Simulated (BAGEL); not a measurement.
**A workflow on C3H3NO (SMILES C#C/N=C/O)**

We compute energy and gradient (RI-MP2/def2-SV(P)), then energy and forces (RI-MP2/def2-SVP), then energy and forces (RI-MP2/def2-SVPD), then energy and gradient (RI-MP2/def2-TZVP), then energy and forces (RI-MP2/def2-TZVPP) of C3H3NO. 

The results are computed with BAGEL 1.2.2.

## Step 1: Starting point

C3H3NO has 8 atoms, charge 0, and is taken as a singlet. SMILES: `C#C/N=C/O`. Geometry: relaxed at PBE0-D4/def2-TZVP. This is one conformer, not always the lowest.

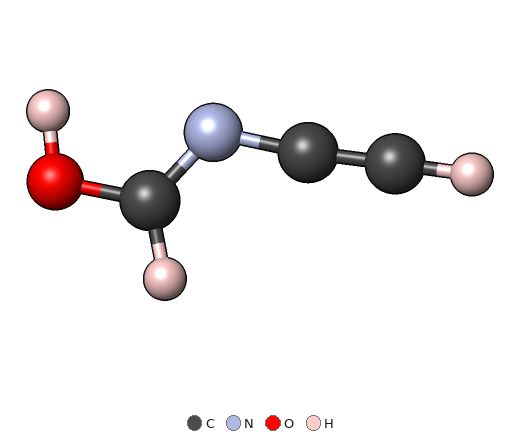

Viewed from a chosen angle; carbon dark grey, nitrogen light blue, oxygen red, hydrogen pink.

## Step 2: Energy and forces at RI-MP2/def2-SV(P) (density fitting with tzvpp-jkfit, property dipole) (run 1)

The input, input.json:

```json
{ "bagel" : [

{
  "title" : "molecule",
  "basis" : "def2-sv_p_.json",
  "df_basis" : "tzvpp-jkfit",
  "angstrom" : true,
  "geometry" : [
    { "atom" : "C", "xyz" : [   -1.474700,    0.982100,    1.481600 ] },
    { "atom" : "C", "xyz" : [   -0.740000,    0.281700,    0.834800 ] },
    { "atom" : "N", "xyz" : [    0.047000,   -0.573800,    0.186500 ] },
    { "atom" : "C", "xyz" : [    0.715200,   -0.204900,   -0.826000 ] },
    { "atom" : "O", "xyz" : [    1.502400,   -1.043400,   -1.481700 ] },
    { "atom" : "H", "xyz" : [   -2.121000,    1.609300,    2.045900 ] },
    { "atom" : "H", "xyz" : [    0.720800,    0.796600,   -1.255600 ] },
    { "atom" : "H", "xyz" : [    1.442400,   -1.904500,   -1.041400 ] }
  ]
},
{
  "title" : "force",
  "method" : [
    { "title" : "mp2", "ncore" : 5 }
  ]
}

]}
```

The basis set def2-SV(P) is read from a file made from the Basis Set Exchange's data (not shown).

Run with:

```bash
$ BAGEL_NUM_THREADS=1 BAGEL input.json > input.out
```

What it wrote:

```text
* using 1 threads per process

  ===============================================================
  ===============================================================

  *** Geometry ***

  { "atom" : "C", "xyz" : [     -2.786779,      1.855900,      2.799818 ] },
  { "atom" : "C", "xyz" : [     -1.398397,      0.532336,      1.577543 ] },
  { "atom" : "N", "xyz" : [      0.088817,     -1.084325,      0.352434 ] },
  { "atom" : "C", "xyz" : [      1.351532,     -0.387205,     -1.560914 ] },
  { "atom" : "O", "xyz" : [      2.839125,     -1.971740,     -2.800007 ] },
  { "atom" : "H", "xyz" : [     -4.008109,      3.041136,      3.866191 ] },
  { "atom" : "H", "xyz" : [      1.362115,      1.505356,     -2.372740 ] },
  { "atom" : "H", "xyz" : [      2.725741,     -3.598983,     -1.967961 ] },

  Number of auxiliary basis functions:      433

  Since a DF basis is specified, we compute 2- and 3-index integrals:
    o Being stored without compression. Storage requirement is 0.020 GB

  Number of basis functions:       76
  Number of electrons      :       36

    * METHOD: MOLECULE                             0.18

  The gradients will be computed analytically.

  *** RHF ***

  === Nuclear Repulsion ===
   143.2943672891

      * DIIS with orbital gradients will be used.

  === RHF iteration (def2-sv_p_.json) ===
      0       -244.19777979          0.01775769           0.04
      1       -244.33563840          0.00959611           0.04
      2       -244.36982120          0.00191305           0.04
      3       -244.37184262          0.00055836           0.04
      4       -244.37201032          0.00021423           0.04
      5       -244.37204065          0.00009463           0.04
      6       -244.37205078          0.00004234           0.04
      7       -244.37205366          0.00001648           0.03
      8       -244.37205395          0.00000848           0.03
      9       -244.37205404          0.00000394           0.03
     10       -244.37205407          0.00000205           0.03
     11       -244.37205407          0.00000093           0.04
     12       -244.37205407          0.00000040           0.03
     13       -244.37205408          0.00000018           0.03
     14       -244.37205408          0.00000006           0.03
     15       -244.37205408          0.00000003           0.03
     16       -244.37205408          0.00000001           0.03
     17       -244.37205408          0.00000001           0.04
    * SCF iteration converged.

    * Permanent dipole moment:
           (   -0.291556,    -0.097659,     0.414986) a.u.

  === DF-MP2 calculation ===

    * freezing 5 orbitals

      MP2 correlation energy:   -0.7013011158

    * Permanent dipole moment: MP2 unrelaxed
           (   -0.284603,    -0.079722,     0.398499) a.u.

  === Z-vector iteration ===

      0     0.00067449527884           0.01
      1     0.00017205518594           0.01
      2     0.00006738619633           0.01
      3     0.00002158072363           0.01
      4     0.00000899011421           0.01
      5     0.00000408405848           0.01
      6     0.00000164213868           0.01
      7     0.00000050550606           0.01
      8     0.00000019986055           0.01
      9     0.00000004985544           0.01
     10     0.00000001279816           0.01
     11     0.00000000389734           0.01

    * Permanent dipole moment: MP2 relaxed
           (   -0.233138,    -0.004778,     0.300879) a.u.

  * Nuclear energy gradient

    o Atom   0
        x          0.0238619061
        y         -0.0229728682
        z         -0.0209100258
    o Atom   1
        x         -0.0182165396
        y          0.0169990734
        z          0.0161850281
    o Atom   2
        x         -0.0024322012
        y          0.0157016332
        z         -0.0034971691
    o Atom   3
        x         -0.0032348469
        y         -0.0005934533
        z          0.0043885983
    o Atom   4
        x         -0.0054067749
        y         -0.0062760455
        z          0.0095805342
    o Atom   5
        x          0.0055102875
        y         -0.0054703985
        z         -0.0047577700
    o Atom   6
        x         -0.0006963193
        y         -0.0077497458
        z          0.0041679107
    o Atom   7
        x          0.0006144884
        y          0.0103618046
        z         -0.0051571065

    * METHOD: FORCE                                2.72

  ===============================================================
```

Run time: 3.3 s. Hardware: 1 thread of Arm Neoverse V1, shared host; peak memory 0.15 GiB.

## Step 3: Energy and gradient at RI-MP2/def2-SVP (density fitting with tzvpp-jkfit, property dipole) (run 2)

The input, job.json:

```json
{ "bagel": [

{
  "title": "molecule",
  "basis": "svp",
  "df_basis": "tzvpp-jkfit",
  "angstrom": true,
  "geometry": [
    { "atom": "C", "xyz": [      -1.474700,       0.982100,       1.481600 ] },
    { "atom": "C", "xyz": [      -0.740000,       0.281700,       0.834800 ] },
    { "atom": "N", "xyz": [       0.047000,      -0.573800,       0.186500 ] },
    { "atom": "C", "xyz": [       0.715200,      -0.204900,      -0.826000 ] },
    { "atom": "O", "xyz": [       1.502400,      -1.043400,      -1.481700 ] },
    { "atom": "H", "xyz": [      -2.121000,       1.609300,       2.045900 ] },
    { "atom": "H", "xyz": [       0.720800,       0.796600,      -1.255600 ] },
    { "atom": "H", "xyz": [       1.442400,      -1.904500,      -1.041400 ] }
  ]
},

{
  "title": "force",
  "method": [
    { "title": "mp2", "ncore": 5 }
  ]
}

]}
```

Run with:

```bash
$ BAGEL_NUM_THREADS=1 BAGEL job.json > job.out
```

What it wrote:

```text
* using 1 threads per process

  ===============================================================
  ===============================================================

  *** Geometry ***

  { "atom" : "C", "xyz" : [     -2.786779,      1.855900,      2.799818 ] },
  { "atom" : "C", "xyz" : [     -1.398397,      0.532336,      1.577543 ] },
  { "atom" : "N", "xyz" : [      0.088817,     -1.084325,      0.352434 ] },
  { "atom" : "C", "xyz" : [      1.351532,     -0.387205,     -1.560914 ] },
  { "atom" : "O", "xyz" : [      2.839125,     -1.971740,     -2.800007 ] },
  { "atom" : "H", "xyz" : [     -4.008109,      3.041136,      3.866191 ] },
  { "atom" : "H", "xyz" : [      1.362115,      1.505356,     -2.372740 ] },
  { "atom" : "H", "xyz" : [      2.725741,     -3.598983,     -1.967961 ] },

  Number of auxiliary basis functions:      433

  Since a DF basis is specified, we compute 2- and 3-index integrals:
    o Being stored without compression. Storage requirement is 0.025 GB

  Number of basis functions:       85
  Number of electrons      :       36

    * METHOD: MOLECULE                             0.19

  The gradients will be computed analytically.

  *** RHF ***

  === Nuclear Repulsion ===
   143.2943672891

      * DIIS with orbital gradients will be used.

  === RHF iteration (svp) ===
      0       -244.21883776          0.01628527           0.05
      1       -244.35381818          0.00893368           0.04
      2       -244.38744630          0.00175846           0.04
      3       -244.38941992          0.00051202           0.04
      4       -244.38958486          0.00020157           0.04
      5       -244.38961466          0.00008769           0.04
      6       -244.38962428          0.00003867           0.04
      7       -244.38962708          0.00001518           0.04
      8       -244.38962737          0.00000770           0.04
      9       -244.38962746          0.00000364           0.04
     10       -244.38962749          0.00000181           0.04
     11       -244.38962749          0.00000084           0.05
     12       -244.38962749          0.00000036           0.04
     13       -244.38962749          0.00000015           0.04
     14       -244.38962749          0.00000005           0.04
     15       -244.38962749          0.00000002           0.04
     16       -244.38962749          0.00000001           0.04
    * SCF iteration converged.

    * Permanent dipole moment:
           (   -0.307865,    -0.103460,     0.438347) a.u.

  === DF-MP2 calculation ===

    * freezing 5 orbitals

      MP2 correlation energy:   -0.7195882022

    * Permanent dipole moment: MP2 unrelaxed
           (   -0.302971,    -0.083937,     0.423833) a.u.

  === Z-vector iteration ===

      0     0.00060186852976           0.01
      1     0.00015929011181           0.01
      2     0.00005936163896           0.01
      3     0.00002015190457           0.01
      4     0.00000845811684           0.01
      5     0.00000397038682           0.01
      6     0.00000160630585           0.01
      7     0.00000055209757           0.01
      8     0.00000021591268           0.01
      9     0.00000005080004           0.01
     10     0.00000001458579           0.01
     11     0.00000000583302           0.01

    * Permanent dipole moment: MP2 relaxed
           (   -0.252726,    -0.003147,     0.325316) a.u.

  * Nuclear energy gradient

    o Atom   0
        x          0.0253427231
        y         -0.0245131821
        z         -0.0221590909
    o Atom   1
        x         -0.0187680810
        y          0.0174774706
        z          0.0166903424
    o Atom   2
        x         -0.0023696984
        y          0.0149326168
        z         -0.0032528170
    o Atom   3
        x         -0.0042869663
        y          0.0010916491
        z          0.0050265098
    o Atom   4
        x         -0.0057013062
        y         -0.0000344237
        z          0.0073246317
    o Atom   5
        x          0.0044732888
        y         -0.0043856696
        z         -0.0038855527
    o Atom   6
        x         -0.0002747831
        y         -0.0060851976
        z          0.0029252431
    o Atom   7
        x          0.0015848231
        y          0.0015167366
        z         -0.0026692664

    * METHOD: FORCE                                3.05

  ===============================================================
```

Wall time 3.6 s (1 thread of Arm Neoverse V1, shared host); peak memory 0.17 GiB.

(Continued in part 2 of 2.)
